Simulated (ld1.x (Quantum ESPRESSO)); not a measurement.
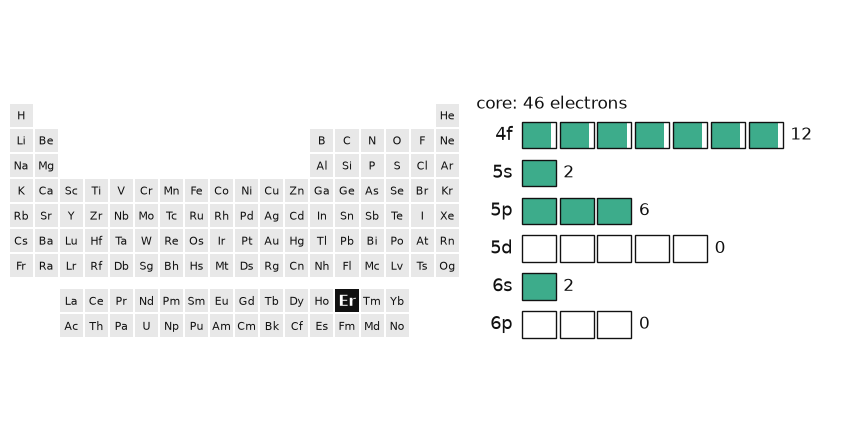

Left, the place of erbium in the periodic table; right, the valence shells of the reference configuration: a box for each of the 2l + 1 orbitals, shaded by the share of the shell that is filled, with the electron count at the right.

## Pseudopotential generation for Er (part 1 of 2)

- system: erbium (Er, Z = 68), core [Kr] 4d10, reference valence 4f12 5s2 5p6 5d0 6s2 6p0, valence charge 22.
- method: PAW potential, BP86, scalar-relativistic, made with ld1.x (Quantum ESPRESSO) 7.5

**Log**
```
     Program LD1 v.7.5
     --------------------------- All-electron run ----------------------------

     Er
     scalar relativistic calculation

     atomic number is 68.00
     dft =BP   lsd =0 sic =0 latt =0  beta=0.20 tr2=1.0E-14
     Exchange-correlation= BP
                           (   1   1   1   1   0   0   0)
     mesh =1267 r(mesh) = 100.03222 a.u. xmin = -7.00 dx = 0.01250
     1 Ry =  13.60569312 eV, c = 137.03599908

     n l     nl                  e(Ry)          e(Ha)          e(eV)
     1 0     1S 1( 2.00)     -4217.7269     -2108.8635    -57385.0981
     2 0     2S 1( 2.00)      -708.5455      -354.2727     -9640.2525
     2 1     2P 1( 6.00)      -626.6414      -313.3207     -8525.8908
     3 0     3S 1( 2.00)      -158.7673       -79.3837     -2160.1398
     3 1     3P 1( 6.00)      -133.8558       -66.9279     -1821.2013
     4 0     4S 1( 2.00)       -31.3195       -15.6598      -426.1238
     4 1     4P 1( 6.00)       -23.1281       -11.5640      -314.6736
     3 2     3D 1(10.00)      -102.6848       -51.3424     -1397.0973
     5 0     5S 1( 2.00)        -3.8201        -1.9100       -51.9750
     5 1     5P 1( 6.00)        -1.9468        -0.9734       -26.4873
     4 2     4D 1(10.00)       -12.1602        -6.0801      -165.4480
     4 3     4F 1(12.00)        -0.2391        -0.1196        -3.2536
     5 2     5D 1( 0.00)        -0.0767        -0.0384        -1.0438
     6 0     6S 1( 2.00)        -0.2922        -0.1461        -3.9756
     6 1     6P 1( 0.00)        -0.0890        -0.0445        -1.2104

     final scf error:  6.6E-15 reached in  36 iterations

     Etot =  -26176.265746 Ry,  -13088.132873 Ha, -356146.238848 eV

     Ekin =   28383.321978 Ry,   14191.660989 Ha,  386174.768648 eV
     Encl =  -64242.227567 Ry,  -32121.113784 Ha, -874060.033816 eV
     Eh   =   10241.426809 Ry,    5120.713404 Ha,  139341.710300 eV
     Exc  =    -558.786966 Ry,    -279.393483 Ha,   -7602.683981 eV

     normalization and overlap integrals

     s(1S/1S) =  1.000000  <r> =   0.0204  <r2> =    0.0006  r(max) =   0.0128
     s(2S/2S) =  1.000000  <r> =   0.0864  <r2> =    0.0088  r(max) =   0.0728
     s(2P/2P) =  1.000000  <r> =   0.0767  <r2> =    0.0072  r(max) =   0.0596
     s(3S/3S) =  1.000000  <r> =   0.2253  <r2> =    0.0580  r(max) =   0.2081
     s(3P/3P) =  1.000000  <r> =   0.2245  <r2> =    0.0584  r(max) =   0.2030
     s(4S/4S) =  1.000000  <r> =   0.5081  <r2> =    0.2914  r(max) =   0.4750
     s(4P/4P) =  1.000000  <r> =   0.5390  <r2> =    0.3306  r(max) =   0.4931
     s(3D/3D) =  1.000000  <r> =   0.2038  <r2> =    0.0487  r(max) =   0.1662
     s(5S/5S) =  1.000000  <r> =   1.2529  <r2> =    1.7702  r(max) =   1.1113
     s(5P/5P) =  1.000000  <r> =   1.4979  <r2> =    2.5639  r(max) =   1.2751
     s(4D/4D) =  1.000000  <r> =   0.5838  <r2> =    0.3958  r(max) =   0.5120
     s(4F/4F) =  1.000000  <r> =   0.8329  <r2> =    0.9784  r(max) =   0.5120
     s(5D/5D) =  1.000000  <r> =   3.5929  <r2> =   16.8656  r(max) =   2.1287
     s(6S/6S) =  1.000000  <r> =   3.9888  <r2> =   18.1457  r(max) =   3.3384
     s(6P/6P) =  1.000000  <r> =   5.7493  <r2> =   38.2961  r(max) =   4.7374

     ------------------------ End of All-electron run ------------------------

     --------------------- Generating PAW atomic setup --------------------

      Generating local potential from pseudized AE potential:
      Matching radius rcloc =   1.6000
      Enforcing V''(0)=0 (lloc=-2)

      Local pseudo, rcloc= 1.617 Estimated cut-off energy=    12.21 Ry

      Computing core charge for nlcc:

       r > 0.60 : true rho core
       r < 0.60 : rho core = a sin(br)/r    a=  90.76  b=   4.07

      Integrated core pseudo-charge :  20.70
      Wfc-us  5S rcutus= 2.412  Estimated cut-off energy=     9.87 Ry
      Wfc-us  6S rcutus= 2.412  Estimated cut-off energy=    20.12 Ry
      Wfc-us  5P rcutus= 2.600  Estimated cut-off energy=    12.77 Ry
      Wfc-us  6P rcutus= 2.600  Estimated cut-off energy=    23.91 Ry
      Wfc-us  5D rcutus= 0.709  Estimated cut-off energy=   309.59 Ry
      Wfc-us  5D rcutus= 0.709  Estimated cut-off energy=   322.00 Ry
      Wfc-us  4F rcutus= 1.111  Estimated cut-off energy=   127.95 Ry
      Wfc-us  4F rcutus= 1.111  Estimated cut-off energy=   177.54 Ry

     Required augmentation: PSQ   radius:    2.580000

     Q pseudized with Bessel functions
     Expected ecutrho=    1293.4205 due to l1=  2   l2=  3

     Estimated PAW energy = -889.549334 Ryd

     The PAW screened D coefficients
     1.16983     2.56950     0.00000     0.00000     0.00000     0.00000
     0.00000     0.00000
     2.56950     1.71845     0.00000     0.00000     0.00000     0.00000
     0.00000     0.00000
     0.00000     0.00000    -0.51837     0.53570     0.00000     0.00000
     0.00000     0.00000
     0.00000     0.00000     0.53570     0.21839     0.00000     0.00000
     0.00000     0.00000
     0.00000     0.00000     0.00000     0.00000    -0.69682    -3.40425
     0.00000     0.00000
     0.00000     0.00000     0.00000     0.00000    -3.40425   -16.67468
     0.00000     0.00000
     0.00000     0.00000     0.00000     0.00000     0.00000     0.00000
    -6.62280    -3.55716
     0.00000     0.00000     0.00000     0.00000     0.00000     0.00000
    -3.55716    -2.13925

     The PAW descreened D coefficients (US)
     2.35019    -3.47962     0.00000     0.00000     0.00000     0.00000
     0.00000     0.00000
    -3.47962   -12.32327     0.00000     0.00000     0.00000     0.00000
     0.00000     0.00000
     0.00000     0.00000     1.80444    -0.38933     0.00000     0.00000
     0.00000     0.00000
     0.00000     0.00000    -0.38933    -1.39453     0.00000     0.00000
     0.00000     0.00000
     0.00000     0.00000     0.00000     0.00000    -0.72333    -3.53247
     0.00000     0.00000
     0.00000     0.00000     0.00000     0.00000    -3.53247   -17.29942
     0.00000     0.00000
     0.00000     0.00000     0.00000     0.00000     0.00000     0.00000
    -3.36769    -1.37522
     0.00000     0.00000     0.00000     0.00000     0.00000     0.00000
    -1.37522    -0.76592

     ------------------- End of pseudopotential generation -------------------

     --------------------------- All-electron run ----------------------------

     Er
     scalar relativistic calculation

     atomic number is 68.00
     dft = SLA  PZ   B88  P86   lsd =0 sic =0 latt =0  beta=0.20 tr2=1.0E-14
     Exchange-correlation=  SLA  PZ   B88  P86
                           (   1   1   1   1   0   0   0)
     mesh =1267 r(mesh) = 100.03222 a.u. xmin = -7.00 dx = 0.01250
     1 Ry =  13.60569312 eV, c = 137.03599908

     n l     nl                  e(Ry)          e(Ha)          e(eV)
     1 0     1S 1( 2.00)     -4217.7269     -2108.8635    -57385.0981
     2 0     2S 1( 2.00)      -708.5455      -354.2727     -9640.2525
     2 1     2P 1( 6.00)      -626.6414      -313.3207     -8525.8908
     3 0     3S 1( 2.00)      -158.7673       -79.3837     -2160.1398
     3 1     3P 1( 6.00)      -133.8558       -66.9279     -1821.2013
     4 0     4S 1( 2.00)       -31.3195       -15.6598      -426.1238
     4 1     4P 1( 6.00)       -23.1281       -11.5640      -314.6736
     3 2     3D 1(10.00)      -102.6848       -51.3424     -1397.0973
     5 0     5S 1( 2.00)        -3.8201        -1.9100       -51.9750
     5 1     5P 1( 6.00)        -1.9468        -0.9734       -26.4873
     4 2     4D 1(10.00)       -12.1602        -6.0801      -165.4480
     4 3     4F 1(12.00)        -0.2391        -0.1196        -3.2536
     5 2     5D 1( 0.00)        -0.0767        -0.0384        -1.0438
     6 0     6S 1( 2.00)        -0.2922        -0.1461        -3.9756
     6 1     6P 1( 0.00)        -0.0890        -0.0445        -1.2104

     final scf error:  6.6E-15 reached in  36 iterations

     Etot =  -26176.265746 Ry,  -13088.132873 Ha, -356146.238848 eV

     Ekin =   28383.321978 Ry,   14191.660989 Ha,  386174.768648 eV
     Encl =  -64242.227567 Ry,  -32121.113784 Ha, -874060.033816 eV
     Eh   =   10241.426809 Ry,    5120.713404 Ha,  139341.710300 eV
     Exc  =    -558.786966 Ry,    -279.393483 Ha,   -7602.683981 eV

     normalization and overlap integrals

     s(1S/1S) =  1.000000  <r> =   0.0204  <r2> =    0.0006  r(max) =   0.0128
     s(2S/2S) =  1.000000  <r> =   0.0864  <r2> =    0.0088  r(max) =   0.0728
     s(2P/2P) =  1.000000  <r> =   0.0767  <r2> =    0.0072  r(max) =   0.0596
     s(3S/3S) =  1.000000  <r> =   0.2253  <r2> =    0.0580  r(max) =   0.2081
     s(3P/3P) =  1.000000  <r> =   0.2245  <r2> =    0.0584  r(max) =   0.2030
     s(4S/4S) =  1.000000  <r> =   0.5081  <r2> =    0.2914  r(max) =   0.4750
     s(4P/4P) =  1.000000  <r> =   0.5390  <r2> =    0.3306  r(max) =   0.4931
     s(3D/3D) =  1.000000  <r> =   0.2038  <r2> =    0.0487  r(max) =   0.1662
     s(5S/5S) =  1.000000  <r> =   1.2529  <r2> =    1.7702  r(max) =   1.1113
     s(5P/5P) =  1.000000  <r> =   1.4979  <r2> =    2.5639  r(max) =   1.2751
     s(4D/4D) =  1.000000  <r> =   0.5838  <r2> =    0.3958  r(max) =   0.5120
     s(4F/4F) =  1.000000  <r> =   0.8329  <r2> =    0.9784  r(max) =   0.5120
     s(5D/5D) =  1.000000  <r> =   3.5929  <r2> =   16.8656  r(max) =   2.1287
     s(6S/6S) =  1.000000  <r> =   3.9888  <r2> =   18.1457  r(max) =   3.3384
     s(6P/6P) =  1.000000  <r> =   5.7493  <r2> =   38.2961  r(max) =   4.7374

     ------------------------ End of All-electron run ------------------------

     Computing logarithmic derivative in   2.78504

       Warning: n=3, l=2 expected 0 nodes, found 1
       Setting wfc to zero for this iteration
       (This warning will only be printed once per wavefunction)

       Zero norm: self consistency problem; state:  4 (l=  2, j=0.0)
     Computing logarithmic derivative in   2.78504
     Computing the partial wave expansion
     R is outside the sphere for l=    0 j= 0.00
     R is outside the sphere for l=    0 j= 0.00
     R is outside the sphere for l=    1 j= 0.00
     R is outside the sphere for l=    1 j= 0.00
     R is outside the sphere for l=    2 j= 0.00
     R is outside the sphere for l=    2 j= 0.00
     R is outside the sphere for l=    3 j= 0.00
     R is outside the sphere for l=    3 j= 0.00

     ---------------------- Testing the pseudopotential ----------------------

     Er
     scalar relativistic calculation

     atomic number is 68.00   valence charge is 22.00
     dft = SLA  PZ   B88  P86   lsd =0 sic =0 latt =0  beta=0.20 tr2=1.0E-14
     mesh =1267 r(mesh) = 100.03222 xmin = -7.00 dx = 0.01250

     n l     nl             e AE (Ry)        e PS (Ry)    De AE-PS (Ry)
     4 3     4F   1(12.00)       -0.23914       -0.23945        0.00032
     1 0     5S   1( 2.00)       -3.82009       -3.82035        0.00026
     2 1     5P   1( 6.00)       -1.94678       -1.94701        0.00024
     3 2     5D   1( 0.00)       -0.07672       -0.07672        0.00000
     2 0     6S   1( 2.00)       -0.29220       -0.29225        0.00005
     3 1     6P   1( 0.00)       -0.08896       -0.08903        0.00007

     eps = 2.6E-15  iter = 16

     Etot =  -26176.265746 Ry,  -13088.132873 Ha, -356146.238848 eV
     Etotps =  -889.549365 Ry,    -444.774682 Ha,  -12102.935674 eV

     Ekin =     716.454988 Ry,     358.227494 Ha,    9747.866705 eV
     Encl =   -1420.556254 Ry,    -710.278127 Ha,  -19327.652462 eV
     Ehrt =     373.338359 Ry,     186.669179 Ha,    5079.527143 eV
     Ecxc =    -558.786457 Ry,    -279.393229 Ha,   -7602.677060 eV
     (Ecc =     -71.455922 Ry,     -35.727961 Ha,    -972.207342 eV)

     ---------------------- End of pseudopotential test ----------------------
```

**Output of the test run (extracts)**
```
     ---------------------- Testing the pseudopotential ----------------------

     Er
     scalar relativistic calculation

     atomic number is 68.00   valence charge is 22.00
     dft =SLA  PZ   B88  P86   lsd =0 sic =0 latt =0  beta=0.20 tr2=1.0E-14
     mesh =1267 r(mesh) = 100.03222 xmin = -7.00 dx = 0.01250

     n l     nl             e AE (Ry)        e PS (Ry)    De AE-PS (Ry)
     4 3     4F   1(12.00)       -0.23914       -0.23945        0.00032
     1 0     5S   1( 2.00)       -3.82009       -3.82035        0.00026
     2 1     5P   1( 6.00)       -1.94678       -1.94701        0.00024
     3 2     5D   1( 0.00)       -0.07672       -0.07672        0.00000
     2 0     6S   1( 2.00)       -0.29220       -0.29225        0.00005
     3 1     6P   1( 0.00)       -0.08896       -0.08903        0.00007

     eps = 1.2E-15  iter = 16

     Etot =  -26176.265746 Ry,  -13088.132873 Ha, -356146.238847 eV
     Etotps =  -889.549364 Ry,    -444.774682 Ha,  -12102.935669 eV

     Ekin =     716.454988 Ry,     358.227494 Ha,    9747.866710 eV
     Encl =   -1420.556254 Ry,    -710.278127 Ha,  -19327.652461 eV
     Ehrt =     373.338359 Ry,     186.669179 Ha,    5079.527142 eV
     Ecxc =    -558.786457 Ry,    -279.393229 Ha,   -7602.677060 eV
     (Ecc =     -71.455922 Ry,     -35.727961 Ha,    -972.207342 eV)

     ---------------------- End of pseudopotential test ----------------------

     ---------------------- Testing the pseudopotential ----------------------

     Er
     scalar relativistic calculation

     atomic number is 68.00   valence charge is 22.00
     dft =SLA  PZ   B88  P86   lsd =0 sic =0 latt =0  beta=0.20 tr2=1.0E-14
     mesh =1267 r(mesh) = 100.03222 xmin = -7.00 dx = 0.01250

     n l     nl             e AE (Ry)        e PS (Ry)    De AE-PS (Ry)
     4 3     4F   1(12.00)       -0.72532       -0.76226        0.03694  !
     1 0     5S   1( 2.00)       -4.31185       -4.33704        0.02519  !
     2 1     5P   1( 6.00)       -2.43729       -2.45211        0.01483  !
     3 2     5D   1( 0.00)       -0.50241       -0.50241        0.00000
     2 0     6S   1( 1.00)       -0.67966       -0.65241       -0.02725  !
     3 1     6P   1( 0.00)       -0.41172       -0.41790        0.00618  !

     eps = 5.9E-15  iter = 28

     Etot =  -26175.783817 Ry,  -13087.891909 Ha, -356139.681870 eV
     Etotps =  -889.094618 Ry,    -444.547309 Ha,  -12096.748535 eV
     dEtot_ae =       0.481929 Ry
     dEtot_ps =       0.454746 Ry,   Delta E=       0.027183 Ry

     Ekin =     714.191906 Ry,     357.095953 Ha,    9717.075898 eV
     Encl =   -1407.331320 Ry,    -703.665660 Ha,  -19147.718058 eV
     Ehrt =     362.392348 Ry,     181.196174 Ha,    4930.599079 eV
     Ecxc =    -558.347552 Ry,    -279.173776 Ha,   -7596.705454 eV
     (Ecc =     -71.455922 Ry,     -35.727961 Ha,    -972.207342 eV)

     ---------------------- End of pseudopotential test ----------------------

     ---------------------- Testing the pseudopotential ----------------------

     Er
     scalar relativistic calculation

     atomic number is 68.00   valence charge is 22.00
     dft =SLA  PZ   B88  P86   lsd =0 sic =0 latt =0  beta=0.20 tr2=1.0E-14
     mesh =1267 r(mesh) = 100.03222 xmin = -7.00 dx = 0.01250

     n l     nl             e AE (Ry)        e PS (Ry)    De AE-PS (Ry)
     4 3     4F   1(12.00)       -1.28728       -1.29812        0.01084  !
     1 0     5S   1( 2.00)       -4.88234       -4.87832       -0.00402
     2 1     5P   1( 6.00)       -3.00406       -2.98882       -0.01524  !
     3 2     5D   1( 0.00)       -0.98583       -0.98583        0.00000
     2 0     6S   1( 0.00)       -1.06990       -1.01836       -0.05154  !
     3 1     6P   1( 0.00)       -0.73426       -0.72785       -0.00640  !

     eps = 3.6E-15  iter = 20

     Etot =  -26174.904189 Ry,  -13087.452095 Ha, -356127.713925 eV
     Etotps =  -888.252747 Ry,    -444.126374 Ha,  -12085.294295 eV
     dEtot_ae =       1.361557 Ry
     dEtot_ps =       1.296617 Ry,   Delta E=       0.064940 Ry

     Ekin =     712.316815 Ry,     356.158407 Ha,    9691.563989 eV
     Encl =   -1393.894088 Ry,    -696.947044 Ha,  -18964.895210 eV
     Ehrt =     351.393600 Ry,     175.696800 Ha,    4780.953485 eV
     Ecxc =    -558.069074 Ry,    -279.034537 Ha,   -7592.916558 eV
     (Ecc =     -71.455922 Ry,     -35.727961 Ha,    -972.207342 eV)

     ---------------------- End of pseudopotential test ----------------------

     ---------------------- Testing the pseudopotential ----------------------

     Er
     scalar relativistic calculation

     atomic number is 68.00   valence charge is 22.00
     dft =SLA  PZ   B88  P86   lsd =0 sic =0 latt =0  beta=0.20 tr2=1.0E-14
     mesh =1267 r(mesh) = 100.03222 xmin = -7.00 dx = 0.01250

     n l     nl             e AE (Ry)        e PS (Ry)    De AE-PS (Ry)
     4 3     4F   1(11.00)       -2.61213       -2.46645       -0.14569  !
     1 0     5S   1( 2.00)       -6.03520       -6.03520        0.00000
     2 1     5P   1( 6.00)       -4.07833       -4.07833        0.00000
     3 2     5D   1( 0.00)       -1.83323       -1.83323        0.00000
     2 0     6S   1( 0.00)       -1.71193       -1.71193        0.00000
     3 1     6P   1( 0.00)       -1.27842       -1.27842        0.00000

     eps = 2.0E-19  iter =  7

     Etot =  -26172.970769 Ry,  -13086.485384 Ha, -356101.408398 eV
     Etotps =  -563.185936 Ry,    -281.592968 Ha,   -7662.535020 eV
     dEtot_ae =       3.294977 Ry
     dEtot_ps =     326.363428 Ry,   Delta E=    -323.068451 Ry

     Ekin =     -63.671277 Ry,     -31.835638 Ha,    -866.291851 eV
     Encl =       0.000000 Ry,       0.000000 Ha,       0.000000 eV
     Ehrt =       0.000000 Ry,       0.000000 Ha,       0.000000 eV
     Ecxc =    -499.514660 Ry,    -249.757330 Ha,   -6796.243169 eV
     (Ecc =     -71.455922 Ry,     -35.727961 Ha,    -972.207342 eV)

     ---------------------- End of pseudopotential test ----------------------

     ---------------------- Testing the pseudopotential ----------------------

     Er
     scalar relativistic calculation

     atomic number is 68.00   valence charge is 22.00
     dft =SLA  PZ   B88  P86   lsd =0 sic =0 latt =0  beta=0.20 tr2=1.0E-14
     mesh =1267 r(mesh) = 100.03222 xmin = -7.00 dx = 0.01250

     n l     nl             e AE (Ry)        e PS (Ry)    De AE-PS (Ry)
     4 3     4F   1(12.00)       -0.34994       -0.38527        0.03533  !
     1 0     5S   1( 2.00)       -3.93497       -3.95815        0.02318  !
     2 1     5P   1( 6.00)       -2.06057       -2.07365        0.01308  !
     3 2     5D   1( 0.00)       -0.15514       -0.15514        0.00000
     2 0     6S   1( 1.00)       -0.35481       -0.33328       -0.02153  !
     3 1     6P   1( 1.00)       -0.13903       -0.14242        0.00339

     eps = 8.4E-15  iter = 19

     Etot =  -26176.056827 Ry,  -13088.028413 Ha, -356143.396356 eV
     Etotps =  -889.372149 Ry,    -444.686075 Ha,  -12100.524535 eV
     dEtot_ae =       0.208919 Ry
     dEtot_ps =       0.177215 Ry,   Delta E=       0.031704 Ry

     Ekin =     714.259060 Ry,     357.129530 Ha,    9717.989585 eV
     Encl =   -1415.532354 Ry,    -707.766177 Ha,  -19259.298811 eV
     Ehrt =     370.466838 Ry,     185.233419 Ha,    5040.458116 eV
     Ecxc =    -558.565694 Ry,    -279.282847 Ha,   -7599.673425 eV
     (Ecc =     -71.455922 Ry,     -35.727961 Ha,    -972.207342 eV)

     ---------------------- End of pseudopotential test ----------------------

     ---------------------- Testing the pseudopotential ----------------------

     Er
     scalar relativistic calculation

     atomic number is 68.00   valence charge is 22.00
     dft =SLA  PZ   B88  P86   lsd =0 sic =0 latt =0  beta=0.20 tr2=1.0E-14
     mesh =1267 r(mesh) = 100.03222 xmin = -7.00 dx = 0.01250

     n l     nl             e AE (Ry)        e PS (Ry)    De AE-PS (Ry)
     4 3     4F   1(12.00)       -0.47089       -0.45633       -0.01457  !
     1 0     5S   1( 2.00)       -4.05438       -4.04148       -0.01290  !
     2 1     5P   1( 6.00)       -2.18070       -2.16962       -0.01107  !
     3 2     5D   1( 0.00)       -0.27876       -0.27876        0.00000
     2 0     6S   1( 1.50)       -0.48021       -0.48675        0.00654  !
     3 1     6P   1( 0.00)       -0.24386       -0.24035       -0.00352

     eps = 5.5E-15  iter = 35

     Etot =  -26176.073311 Ry,  -13088.036656 Ha, -356143.620641 eV
     Etotps =  -889.355581 Ry,    -444.677791 Ha,  -12100.299114 eV
     dEtot_ae =       0.192435 Ry
     dEtot_ps =       0.193783 Ry,   Delta E=      -0.001349 Ry

     Ekin =     716.393422 Ry,     358.196711 Ha,    9747.029055 eV
     Encl =   -1415.657400 Ry,    -707.828700 Ha,  -19261.000146 eV
     Ehrt =     368.575772 Ry,     184.287886 Ha,    5014.728845 eV
     Ecxc =    -558.667375 Ry,    -279.333688 Ha,   -7601.056867 eV
     (Ecc =     -71.455922 Ry,     -35.727961 Ha,    -972.207342 eV)

     ---------------------- End of pseudopotential test ----------------------
```

(Continued in part 2.) Outcome of the run: generated, but the overlap operator is not positive, so unusable; ld1.x warns of wrong node counts.

Time and hardware: the calculation behind this took 4.7 s (wall time) on one thread (processor not recorded).
